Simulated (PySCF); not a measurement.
# CN− (SMILES [C-]#N) at M06-2X/STO-3G

What is the vertical ionisation energy of CN− at M06-2X/STO-3G? The job is set up through a Python script.

The calculation is run with PySCF 2.14.0.

23 further runs of the same task are left out: 13 that didn't finish, 10 set aside as unsound or not needed.

### 1 The system as given

CN− has 2 atoms, charge -1, and is taken as a singlet. As SMILES, `[C-]#N`. Geometry: relaxed at PBE0-D4/def2-TZVPD.

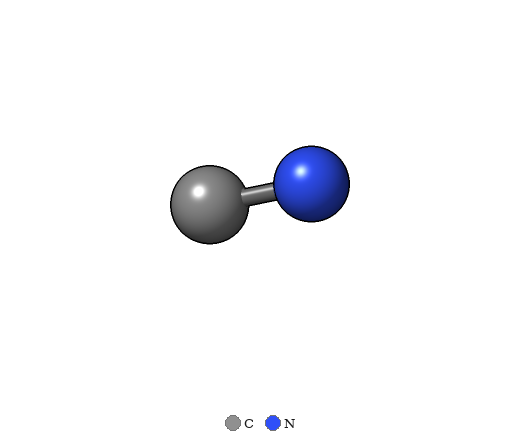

Viewed from a chosen angle; carbon grey, nitrogen blue.

### 2 A single-point energy at M06-2X/STO-3G

File job.py:

```python
# [C-]#N
from pyscf import gto, dft

system = gto.Mole()
system.atom = '''
C      0.499700    -0.161700     0.257300
N     -0.499700     0.161700    -0.257300
'''
system.charge = -1
system.verbose = 3
system.basis = 'sto-3g'
system.max_memory = 1860
system.spin = 0
system.build()

myscf = dft.RKS(system, xc='m06-2x')
myscf.conv_tol = 1e-10
myscf.grids.level = 5
myscf.kernel()
if not myscf.converged:
    myscf = myscf.newton().run(myscf.mo_coeff, myscf.mo_occ)

etot = myscf.e_tot
print('Final energy', etot)
```

On the command line:

```console
$ OMP_NUM_THREADS=1 python job.py
```

What it wrote:

```text
converged SCF energy = -91.4736848389776
Final energy -91.47368483897756
```

Wall time 1.4 s (1 thread of Arm Neoverse V1, shared host); peak memory 0.15 GiB.

### 3 Doublet neutral CN, same level

File geometry.xyz:

```xyz
2
CN
C      0.499700    -0.161700     0.257300
N     -0.499700     0.161700    -0.257300
```

File job.py:

```python
from pyscf import gto, dft

molecule = gto.M(
    atom='geometry.xyz',
    spin=1,
    verbose=3,
    max_memory=1860,
    basis='sto-3g',
)

mf = dft.UKS(molecule)
mf.xc = 'm06-2x'
mf.grids.level = 5
mf.conv_tol = 1e-10
mf.kernel()
if not mf.converged:
    mf = mf.newton().run(mf.mo_coeff, mf.mo_occ)

e_tot = mf.e_tot
print('Final energy', e_tot)
```

On the command line:

```console
$ OMP_NUM_THREADS=1 python job.py
```

What it wrote:

```text
WARN: HOMO -0.231308120287236 >= LUMO -0.231308120287234

converged SCF energy = -91.5019073325322  <S^2> = 0.76404311  2S+1 = 2.0139942
Final energy -91.5019073325322
```

Wall time 2.9 s (1 thread of Arm Neoverse V1, shared host); peak memory 0.16 GiB.

### 4 What came out

Level: M06-2X/STO-3G.

| quantity | value |
| --- | --- |
| singlet CN−: total energy | -91.47368 Eh |
| singlet CN−: HOMO energy | 4.19 eV |
| singlet CN−: LUMO energy | 18.07 eV |
| singlet CN−: HOMO–LUMO gap (to an unbound level, set by the basis) | 13.88 eV |
| doublet neutral CN: total energy | -91.50191 Eh |
| doublet neutral CN: dipole moment | 1.43 D |
| doublet neutral CN: HOMO energy (highest over α and β) | -10.19 eV |
| doublet neutral CN: LUMO energy (lowest over α and β) | -1.80 eV |
| doublet neutral CN: ⟨S²⟩ | 0.764 |
| vertical detachment energy (to the doublet neutral) | -0.768 eV |

The species is unbound against losing an electron at this level, by 0.77 eV (−74.1 kJ/mol); missing correlation or diffuse functions can give that sign where the real anion is bound. In a minimal basis such a difference can be off by several eV, whatever the method. The HOMO (singlet CN−) lies at positive energy, 4.19 eV; only total energies tell whether the electron is bound.
